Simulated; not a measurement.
# The 1T-SnI2 monolayer under a gate

Aim: charge, voltage and capacitance of the 1T-SnI2 monolayer in a field-effect set-up.

Method: plane-wave DFT, PBE-D3(BJ), built-in PAW.

### Step 1. The starting structure

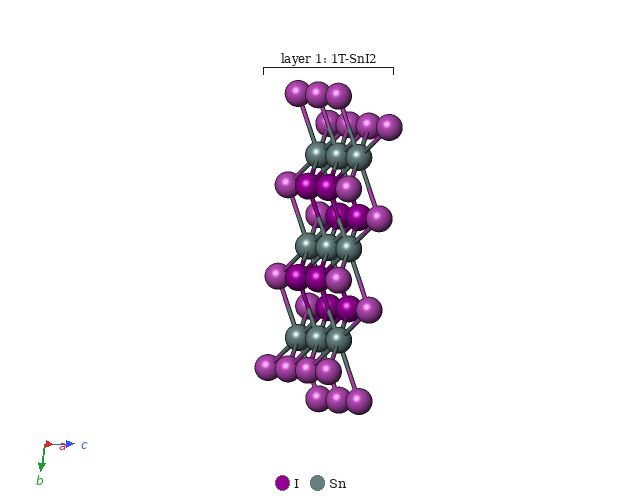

Start, viewed from the side, with the c axis across the page; iodine purple, tin teal. 2×2×1 cells are drawn. Some periodic images of atoms are drawn too.

The cell holds 3 atoms: 2 I and 1 Sn. Its edges and angles: a = 4.590 Å, b = 4.590 Å, c = 34.589 Å, α = 90.0°, β = 90.0°, γ = 120.0°. Vacuum lies along c.

### Step 2. Relaxing the slab

The starting cell is a guess, so the in-plane lattice and the atoms are relaxed first, with the slab cut off from its images along the normal.

File input.yaml:

```yaml
crystal:
  lattice:
    - [4.59, 0.0, 0.0]
    - [-2.295, 3.9750566034, 0.0]
    - [0.0, 0.0, 34.5888543835]
  atoms:
    - { symbol: I, position: [0.6666666667, 0.3333333333, 0.4741411733] }
    - { symbol: Sn, position: [0.0, 0.0, 0.5] }
    - { symbol: I, position: [0.3333333333, 0.6666666667, 0.5258588267] }
  periodic: [true, true, false]
kpoints:
  mp_grid: { grid: [12, 12, 1] }
hamiltonian:
  xc: pbe
  dispersion: d3bj
scf:
  occupations: { method: fermi_dirac, width: 0.05 }
  convergence: { dr2_threshold: 1.0e-09 }
relax:
  f_tol: 0.004
  max_steps: 90
  cell: {}
output:
  write_potential: true
  write_density: true
  volumetric_format: npy
```

On the command line:

```
dft run input.yaml --threads 4 --pin off --max-ram 12288MiB --backend cpu --events-out ev --progress --plain --runs-dir out
```

Numbers of over 12 decimals in the logs are rounded to 6 here.

Output:

```text
Warning: relax.cell: scf.convergence.dr2_threshold = 1e-9 eV is looser than the 2.15862920333e-10 eV advised for a relaxation that steers and ends on the stress (1e-10 eV for each atom of the cell: 3, times the square of relax.cell.stress_2d_tol = 0.05 N/m over 11.8 Å (the atoms' height at the walk's start and 5 Å past either face), 4.241e-2 GPa, over a crystal's default 0.05). What an SCF threshold leaves in a stress goes as its square root, and in the free energy as the threshold itself, and one threshold admits the most on a small cell: [figures from the program's tests cut] Set scf.convergence.dr2_threshold to 2.15862920333e-10 eV or tighter. [rest of the remark cut]
Engine: dft, aarch64-unknown-linux-gnu
Pseudopotentials: kind: paw
Pseudopotential: I, paw, valence charge 17, recommended cutoff 420 eV (normal), I.paw
Pseudopotential: Sn, paw, valence charge 14, recommended cutoff 420 eV (normal), Sn.paw
Functional definition: PBE
  parameter kappa = 0.804
  parameter beta = 0.066725
  exchange = pbe_x(kappa = kappa, mu = beta*pi^2/3)
  correlation = pbe_c(beta = beta)
Crystal: 3 atoms, lattice volume = 631.091 Å³
Basis set: ecut = 420 eV, 12433 PW (Γ), exchange–correlation on 64×64×480 points (8 copies of the dense FFT grid, shifted against one another)
Bands: 29, of which v1, the nominal top of the filled ones, is band 24 counted from 1 (23 counted from 0)
Symmetry: 12 space group operations
Space group: P-3m1 (ITA 164), of the structure as read, at distance tolerance 8.6e-5 Å
k-points: 19 of 144
Non-local potential: I, projectors of the file, l = 0: 2, l = 1: 2, l = 2: 2, l = 3: 2
Non-local potential: Sn, projectors of the file, l = 0: 2, l = 1: 2, l = 2: 2, l = 3: 2
PAW form: soft (Blöchl's): semilocal exchange-correlation on the pseudo side does not see the compensation charge
PAW one-centre angular grid: I, 590 points (default); XC on 64 Gauss nodes
PAW one-centre angular grid: Sn, 590 points (default); XC on 64 Gauss nodes
Initial density: superposition of atomic densities (neutral atoms: chi_scale 0, normalization atom), corrected by the library's trained network
Initial wavefunctions: pseudopotential atomic-orbital guess
Functional: x = pbe(κ = 0.804, μ = 0.219515), c = pbe(β = 0.066725)
SCF iter   1: F=—  HF=-21048.634666 eV  |F-HF|=—  |Δ(HF+E_count)|=         —  Δρ=1.11e-3  dr2=6.37e-3  ethr=1.77e-3  ⟨swp⟩=16.3  Hψ=4224  notcnv=0
preconditioner: auto → Resta (q_TF=auto, 1.776 Å⁻¹)  ε∞=1.4  [insulator: Δε(μ)=0.953 eV  Ē_g=8.827 eV  σ=0.050 eV  W_gap=1.00  n_scr=72 (ndim 8)  ℏωp=5.9 eV  f_vac=0.828  D(μ)=0.00/eV (n_scr^D=0)  ε∞_Penn≈1.4  vacuum switching on, ρ_ref=5.7e-3 e/Å³]
SCF iter   2: F=—  HF=-21048.636028 eV  |F-HF|=—  |Δ(HF+E_count)|=   1.36e-3  Δρ=6.16e-4  dr2=1.41e-3  ethr=1.33e-5  ⟨swp⟩=4.0  Hψ=1628  notcnv=0  defer=5
SCF iter   3: F=—  HF=-21048.637646 eV  |F-HF|=—  |Δ(HF+E_count)|=   1.62e-3  Δρ=1.33e-4  dr2=9.67e-5  ethr=2.95e-6  ⟨swp⟩=4.8  Hψ=1333  notcnv=0  defer=5
SCF iter   4: F=—  HF=-21048.637738 eV  |F-HF|=—  |Δ(HF+E_count)|=   9.18e-5  Δρ=3.41e-5  dr2=4.77e-6  ethr=2.01e-7  ⟨swp⟩=4.4  Hψ=1602  notcnv=0  defer=5
SCF iter   5: F=—  HF=-21048.637809 eV  |F-HF|=—  |Δ(HF+E_count)|=   7.11e-5  Δρ=9.69e-6  dr2=7.18e-7  ethr=9.94e-9  ⟨swp⟩=2.9  Hψ=1065  notcnv=0  defer=5
SCF iter   6: F=—  HF=-21048.637809 eV  |F-HF|=—  |Δ(HF+E_count)|=   3.37e-7  Δρ=3.24e-6  dr2=9.56e-8  ethr=1.50e-9  ⟨swp⟩=3.1  Hψ=1177  notcnv=0  defer=5
SCF iter   7: F=—  HF=-21048.637809 eV  |F-HF|=—  |Δ(HF+E_count)|=   8.31e-9  Δρ=5.23e-7  dr2=1.70e-9  ethr=1.99e-10  ⟨swp⟩=2.9  Hψ=1154  notcnv=0  defer=5
SCF iter   8: F=-21048.637809 eV  HF=-21048.637809 eV  |F-HF|=1.41e-9  |Δ(HF+E_count)|=   1.92e-8  Δρ=1.80e-7  dr2=2.80e-10  ethr=2.08e-12  ⟨swp⟩=13.3  Hψ=4226  notcnv=0
SCF 1 converged in 8 iterations: F = -21048.637809 eV  dr2 = 2.80e-10
  greatest PAW one-centre occupation: 0.999 electrons in one spin orbital (limit 2), on the I atom at site 2 (counted from 0), in its partial waves of l = 2
relax step   1: F+E_penalty+E_count = -21048.63780913 eV  Δ(F+E_penalty+E_count) = +0.000e0 eV  max|allowed force component| = 4.184e0 eV/Å  Δτ_max = 0.0000 Å  P = +16.012 N/m  Ω = 631.091 Å³  fix = [c, alpha, beta]  reactions: c +0.000 N/m  (8 SCF iters, accepted)
Crystal: 3 atoms, lattice volume = 645.654 Å³
Basis set: ecut = 420 eV, 12673 PW (Γ), exchange–correlation on 64×64×480 points (8 copies of the dense FFT grid, shifted against one another)
Initial density: handed on by an earlier stage of this run
Initial wavefunctions: those handed on with the density
iter 1 solved again at ethr=7.85e-5 eV; its pass at ethr=3.10e-3 eV (dr2=3.77e-2 eV) is discarded
SCF iter   1: F=—  HF=-21050.355857 eV  |F-HF|=—  |Δ(HF+E_count)|=         —  Δρ=1.56e-3  dr2=3.80e-2  ethr=7.85e-5  ⟨swp⟩=3.3  Hψ=4362  notcnv=0
preconditioner: auto → Resta (q_TF=auto, 1.769 Å⁻¹)  ε∞=1.4  [insulator: Δε(μ)=1.223 eV  Ē_g=9.573 eV  σ=0.050 eV  W_gap=1.00  n_scr=72 (ndim 8)  ℏωp=6.2 eV  f_vac=0.821  D(μ)=0.00/eV (n_scr^D=0)  ε∞_Penn≈1.4  vacuum switching on, ρ_ref=6.6e-3 e/Å³]
SCF iter   2: F=—  HF=-21050.345561 eV  |F-HF|=—  |Δ(HF+E_count)|=   1.03e-2  Δρ=7.02e-4  dr2=2.15e-3  ethr=7.85e-5  ⟨swp⟩=3.7  Hψ=1026  notcnv=0
SCF iter   3: F=—  HF=-21050.345281 eV  |F-HF|=—  |Δ(HF+E_count)|=   2.80e-4  Δρ=2.99e-4  dr2=3.89e-4  ethr=4.47e-6  ⟨swp⟩=3.2  Hψ=1149  notcnv=0
SCF iter   4: F=—  HF=-21050.345396 eV  |F-HF|=—  |Δ(HF+E_count)|=   1.14e-4  Δρ=6.87e-5  dr2=1.62e-5  ethr=8.10e-7  ⟨swp⟩=2.4  Hψ=1006  notcnv=0
SCF iter   5: F=—  HF=-21050.345409 eV  |F-HF|=—  |Δ(HF+E_count)|=   1.37e-5  Δρ=1.81e-5  dr2=2.36e-6  ethr=3.38e-8  ⟨swp⟩=3.7  Hψ=1343  notcnv=0
SCF iter   6: F=—  HF=-21050.345475 eV  |F-HF|=—  |Δ(HF+E_count)|=   6.53e-5  Δρ=3.20e-6  dr2=4.38e-8  ethr=4.91e-9  ⟨swp⟩=3.4  Hψ=1136  notcnv=0
SCF iter   7: F=—  HF=-21050.345475 eV  |F-HF|=—  |Δ(HF+E_count)|=   4.38e-8  Δρ=1.39e-6  dr2=7.31e-9  ethr=9.12e-11  ⟨swp⟩=3.0  Hψ=1166  notcnv=0
SCF iter   8: F=-21050.345475 eV  HF=-21050.345475 eV  |F-HF|=1.50e-9  |Δ(HF+E_count)|=   4.86e-9  Δρ=1.90e-7  dr2=2.27e-10  ethr=2.08e-12  ⟨swp⟩=10.1  Hψ=4375  notcnv=0
SCF 2 converged in 8 iterations: F = -21050.345475 eV  dr2 = 2.27e-10
relax step   2: F+E_penalty+E_count = -21050.34547463 eV  Δ(F+E_penalty+E_count) = -1.708e0 eV  max|allowed force component| = 2.885e0 eV/Å  Δτ_max = 0.1962 Å  P = +9.052 N/m  Ω = 645.654 Å³  energy of the carried Pulay correction = -5.927e-4 eV  fix = [c, alpha, beta]  reactions: c +0.000 N/m  (8 SCF iters, accepted)
Crystal: 3 atoms, lattice volume = 653.522 Å³
[...]
SCF 3 converged in 7 iterations: F = -21051.360450 eV  dr2 = 7.98e-10
relax step   3: F+E_penalty+E_count = -21051.36045040 eV  Δ(F+E_penalty+E_count) = -1.015e0 eV  max|allowed force component| = 1.854e0 eV/Å  Δτ_max = 0.1949 Å  P = +4.666 N/m  Ω = 653.522 Å³  energy of the carried Pulay correction = -9.073e-4 eV  fix = [c, alpha, beta]  reactions: c +0.000 N/m  (7 SCF iters, accepted)
[... from here on, the SCF cycles and remarks between the steps are left out ...]
relax step   4: F+E_penalty+E_count = -21051.93465697 eV  Δ(F+E_penalty+E_count) = -5.742e-1 eV  max|allowed force component| = 9.989e-1 eV/Å  Δτ_max = 0.1949 Å  P = +1.744 N/m  Ω = 657.383 Å³  energy of the carried Pulay correction = -1.060e-3 eV  fix = [c, alpha, beta]  reactions: c +0.000 N/m  (8 SCF iters, accepted)
relax step   5: F+E_penalty+E_count = -21052.18286104 eV  Δ(F+E_penalty+E_count) = -2.482e-1 eV  max|allowed force component| = 3.209e-1 eV/Å  Δτ_max = 0.1948 Å  P = -0.051 N/m  Ω = 652.663 Å³  energy of the carried Pulay correction = -8.731e-4 eV  fix = [c, alpha, beta]  reactions: c -0.000 N/m  (8 SCF iters, accepted)
relax step   6: F+E_penalty+E_count = -21052.23647573 eV  Δ(F+E_penalty+E_count) = -5.361e-2 eV  max|allowed force component| = 1.399e-2 eV/Å  Δτ_max = 0.1366 Å  P = -0.596 N/m  Ω = 634.415 Å³  energy of the carried Pulay correction = -1.365e-4 eV  fix = [c, alpha, beta]  reactions: c -0.000 N/m  (8 SCF iters, accepted)
relax step   7: F+E_penalty+E_count = -21052.24733298 eV  Δ(F+E_penalty+E_count) = -1.086e-2 eV  max|allowed force component| = 7.003e-2 eV/Å  Δτ_max = 0.0438 Å  P = -0.522 N/m  Ω = 620.623 Å³  energy of the carried Pulay correction = +4.346e-4 eV  fix = [c, alpha, beta]  reactions: c -0.000 N/m  (7 SCF iters, accepted)
relax step   8: F+E_penalty+E_count = -21052.25576392 eV  Δ(F+E_penalty+E_count) = -8.431e-3 eV  max|allowed force component| = 5.230e-2 eV/Å  Δτ_max = 0.0029 Å  P = +0.006 N/m  Ω = 604.493 Å³  energy of the carried Pulay correction = +1.119e-3 eV  fix = [c, alpha, beta]  reactions: c +0.000 N/m  (8 SCF iters, accepted)
relax step   9: F+E_penalty+E_count = -21052.25726594 eV  Δ(F+E_penalty+E_count) = -1.502e-3 eV  max|allowed force component| = 1.039e-3 eV/Å  Δτ_max = 0.0232 Å  P = -0.041 N/m  Ω = 600.316 Å³  energy of the carried Pulay correction = +1.299e-3 eV  fix = [c, alpha, beta]  reactions: c -0.000 N/m  (8 SCF iters, accepted)
relax step  10: F+E_penalty+E_count = -21052.25744139 eV  Δ(F+E_penalty+E_count) = -1.755e-4 eV  max|allowed force component| = 2.608e-4 eV/Å  Δτ_max = 0.0043 Å  P = +0.003 N/m  Ω = 598.011 Å³  energy of the carried Pulay correction = +1.398e-3 eV  fix = [c, alpha, beta]  reactions: c +0.000 N/m  (6 SCF iters, accepted)
Basis set: ecut = 420 eV, 11701 PW (Γ), exchange–correlation on 60×60×480 points (8 copies of the dense FFT grid, shifted against one another)
Initial wavefunctions: pseudopotential atomic-orbital guess (no wavefunctions were taken with the density)
iter 1 solved again at ethr=4.61e-6 eV; its pass at ethr=3.10e-3 eV (dr2=2.21e-3 eV) is discarded
SCF iter   1: F=—  HF=-21052.256655 eV  |F-HF|=—  |Δ(HF+E_count)|=         —  Δρ=1.77e-5  dr2=3.20e-7  ethr=4.61e-6  ⟨swp⟩=4.4  Hψ=5532  notcnv=0
eigensolver tolerance schedule: the retry pair's looser diagonalisation over-reported the residual by 6908.74 of it (diagonalisation noise at an unbounded share of the residual, at the tolerance the schedule requests for it); recorded, not acted on — ethr = c·dr2/N_el stays at c = 1.0e-1
preconditioner: auto → Resta (q_TF=auto, 1.792 Å⁻¹)  ε∞=1.5  [insulator: Δε(μ)=2.111 eV  Ē_g=8.818 eV  σ=0.050 eV  W_gap=1.00  n_scr=72 (ndim 8)  ℏωp=6.4 eV  f_vac=0.779  D(μ)=0.00/eV (n_scr^D=0)  ε∞_Penn≈1.5  vacuum switching on, ρ_ref=5.6e-3 e/Å³]
SCF iter   2: F=—  HF=-21052.256724 eV  |F-HF|=—  |Δ(HF+E_count)|=   6.89e-5  Δρ=8.85e-6  dr2=9.31e-8  ethr=6.67e-10  ⟨swp⟩=4.5  Hψ=1519  notcnv=0
SCF iter   3: F=—  HF=-21052.256725 eV  |F-HF|=—  |Δ(HF+E_count)|=   1.39e-7  Δρ=2.48e-6  dr2=1.04e-8  ethr=1.94e-10  ⟨swp⟩=3.0  Hψ=1137  notcnv=0
SCF iter   4: F=—  HF=-21052.256725 eV  |F-HF|=—  |Δ(HF+E_count)|=   1.38e-8  Δρ=5.29e-7  dr2=6.19e-9  ethr=2.16e-11  ⟨swp⟩=2.7  Hψ=928  notcnv=0
SCF iter   5: F=-21052.256725 eV  HF=-21052.256725 eV  |F-HF|=2.22e-10  |Δ(HF+E_count)|=  8.04e-10  Δρ=1.92e-7  dr2=1.30e-10  ethr=2.08e-12  ⟨swp⟩=14.8  Hψ=4398  notcnv=0
SCF 11 converged in 5 iterations: F = -21052.256725 eV  dr2 = 1.30e-10
relax step  11: F+E_penalty+E_count = -21052.25672453 eV  Δ(F+E_penalty+E_count) = +7.169e-4 eV  max|allowed force component| = 3.720e-4 eV/Å  Δτ_max = 0.0000 Å  P = -0.009 N/m  Ω = 598.011 Å³  fix = [c, alpha, beta]  reactions: c -0.000 N/m  stress off target by 9.20e-3 N/m on what of the cell is left free  SCF on the basis re-selected at this cell (its energy is not comparable with the rows above)  (5 SCF iters)
basis re-selected at this cell: Δ(F+E_penalty+E_count) = +7.169e-4 eV, ΔP = -0.012 N/m vs the last step (what re-selecting the basis moved, of the pressure what is left beyond the Pulay correction that the steps carried, after the strain that the cell walked since its last selection, with what the two solves' SCF thresholds leave and, on support functions, any second-order correction that the steps lacked; it is no measure of the basis error at this ecutwfc). The dense FFT grid was sized anew with the basis: this SCF ran on 30×30×240 points, the steps before it on 32×32×240, so part of this shift can come from that change (see relax.cell in the input reference). [rest of the remark cut]
SCF converged after 5 iterations
Free energy (F): -21052.256725 eV
Harris-Foulkes:  -21052.256725 eV  (|F-HF|=2.22e-10)
Internal energy: -21052.256725 eV  (E = F + TS)
E sigma→0 (E₀):  -21052.256725 eV
Fermi energy:    -4.724164 eV
--- Per-component energies (eV) ---
  E_band       = -1452.724596
  E_kinetic    = 561.018877
  E_local      = -86329.544248  (includes V_loc(G=0)·N_el)
  E_nonlocal   = -215.209048
  E_hartree    = 43031.387674
  E_xc         = -638.922679
  E_vxc        = -352.766769  (∫ρ·V_xc dr)
  E_paw        = -13763.100288  (= ΣΔE_a)
  E_vpaw       = -1178.997915  (= ΣTr[D̂ρ^β])
  E_aug_tail   = -0.000039  (compensation charges beyond the density's cutoff)
  E_ewald      = 36302.763957
  E_disp       = -0.650930  (pairwise vdW)
  E_smearing   = -0.000000  (= −TS)
  E_closure    = 0.000000  (closes the sum)
  Σ components = -21052.256725   (vs F -21052.256725, Δ=0.00e0)
--- Forces (eV/Å), atoms counted from 1 ---
  atom   1  I      0.00000000     0.00000000    -0.00037204
  atom   2  Sn     0.00000000     0.00000000     0.00000000
  atom   3  I     -0.00000000    -0.00000000     0.00037204
  max |Σ_I F_I| component: 1.85e-32 eV/Å
--- 2D stress c σ (N/m, compression-positive) ---
       -0.009197       0.000000       0.000000
        0.000000      -0.009197      -0.000000
        0.000000      -0.000000      -0.000000
  P = ½ c Tr σ = -0.0092 N/m
--- Band table (eV; the first three rows and the last of 19) ---
  k-point 0: bands = [... 20 lower, -7.0464, -6.8671, -6.8671, -6.2161, -3.7505, -2.9142, -2.9142, -0.5731, ... 1 higher]
  k-point 1: bands = [... 20 lower, -7.1645, -7.0453, -6.8364, -6.0118, -3.5249, -2.9586, -2.8444, -0.4496, ... 1 higher]
  k-point 2: bands = [... 20 lower, -7.3863, -7.3414, -6.8411, -5.8615, -3.2881, -2.7277, -2.6776, -0.3333, ... 1 higher]
  k-point 18: bands = [... 20 lower, -8.6288, -7.3411, -7.3411, -6.0770, -2.4742, -2.4742, -1.8237, 0.9777, ... 1 higher]
--- Relaxed structure (10 steps of the walk, 10 accepted, 1 SCFs on fresh bases) ---
  F+E_penalty+E_count = -21052.25672453 eV   max|allowed force component| = 3.720e-4 eV/Å   (the final SCF, on the basis selected at the relaxed cell)
  cell:  # Å, volume = 598.0110 Å³
    - [4.468082, 0.0, 0]
    - [-2.234041, 3.869473, 0]
    - [0, 0, 34.5888543835]
  atoms:
    - { symbol: I, position: [0.666667, 0.333333, 0.445647] }
    - { symbol: Sn, position: [0, 0, 0.5] }
    - { symbol: I, position: [0.333333, 0.666667, 0.554353] }
```

It took 64 s on 4 threads of Arm Neoverse V1, shared host; peak memory 1.1 GiB.

The steps of the relaxation:

```csv
step,energy less that of the first step (eV),largest force component (eV/Å),volume (Å³)
1,0.0000,4.1844,631.09
2,-1.7077,2.8854,645.65
3,-2.7226,1.8543,653.52
4,-3.2968,0.9989,657.38
5,-3.5451,0.3209,652.66
6,-3.5987,0.0140,634.42
7,-3.6095,0.0700,620.62
8,-3.6180,0.0523,604.49
9,-3.6195,0.0010,600.32
10,-3.6196,0.0003,598.01
11*,-3.6189,0.0004,598.01
```

Relaxation steps marked * repeat the geometry before them on a plane-wave basis chosen anew for their cell, so energy and pressure can jump there.

The run keeps the 12 symmetry operations that it works with, so distortions that break them were not tested.

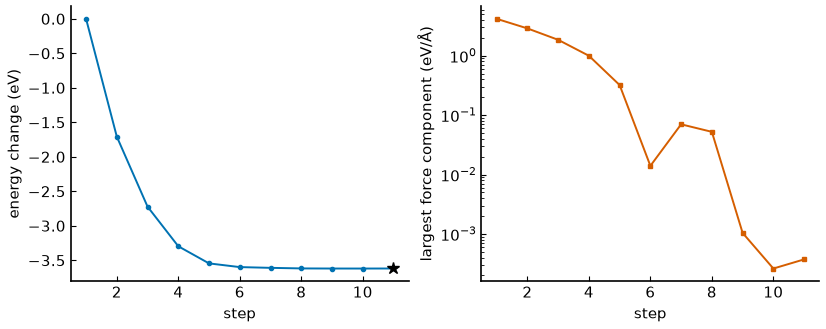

Energy and largest force along the relaxation. Stars mark steps on a basis chosen anew.

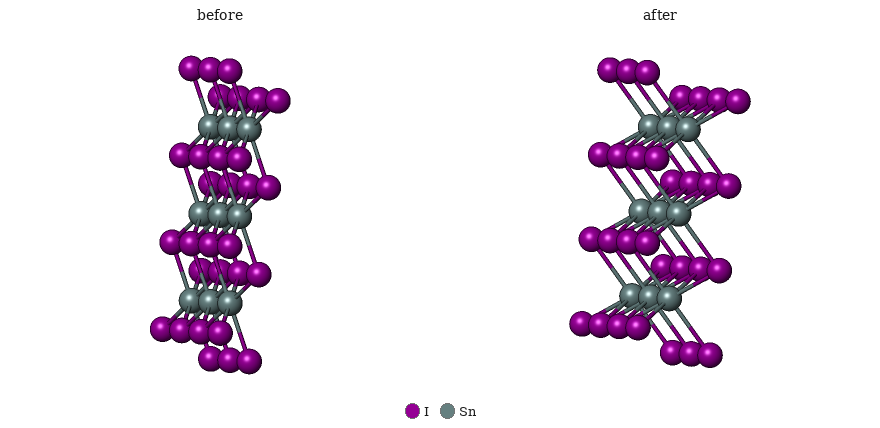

Before and after, at one scale.

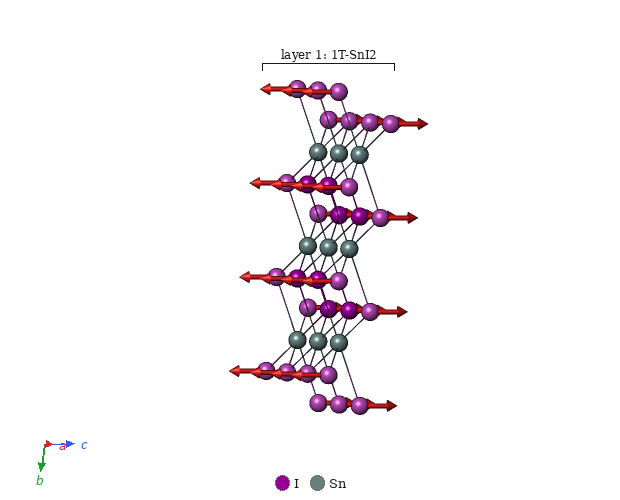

Displacements in the relaxation, exaggerated, measured against the changing cell; the longest in the cell stands for 0.99 Å. 2×2×1 cells are drawn. Some periodic images of atoms are drawn too.

```
cell as run  before  after  change
      a (Å)   4.590  4.468  -2.7 %
      b (Å)   4.590  4.468  -2.7 %
```

The atoms that moved most (Å, along periodic axes as changes of fractional coordinates times the final cell, across vacuum about the mean position):

```csv
atom,dx,dy,dz,length
I1,0.000,0.000,-0.986,0.986
I3,0.000,0.000,0.986,0.986
```

The relaxed structure:

```xyz
3
Lattice="4.4681 0.0000 0.0000 -2.2340 3.8695 0.0000 0.0000 0.0000 34.5889" Properties=species:S:1:pos:R:3
I     2.2340    1.2898   15.4144
Sn    0.0000    0.0000   17.2944
I     0.0000    2.5796   19.1745
```

Numbers from this step:

| Item | Value |
| --- | --- |
| gap on the k-mesh | 2.111 eV |

The lattice constant a goes from 4.590 to 4.468 Å.

[end of part 1 of 3]

[Logs are printed without paths, hosts, clocks, repeated set-up lines and the standing remarks that a program may print on its own settings, such as how far it seeks lower states.]

[Hosts, paths, dates, database ids (printed as entryN), source tags and the programs' standing remarks are cut or masked in the printed files.]

[Maps of the electrostatic potential energy from the program leave out the sawtooth potential of an applied field or a dipole correction, so their vacuum need not be flat; planar profiles and work functions include it.]
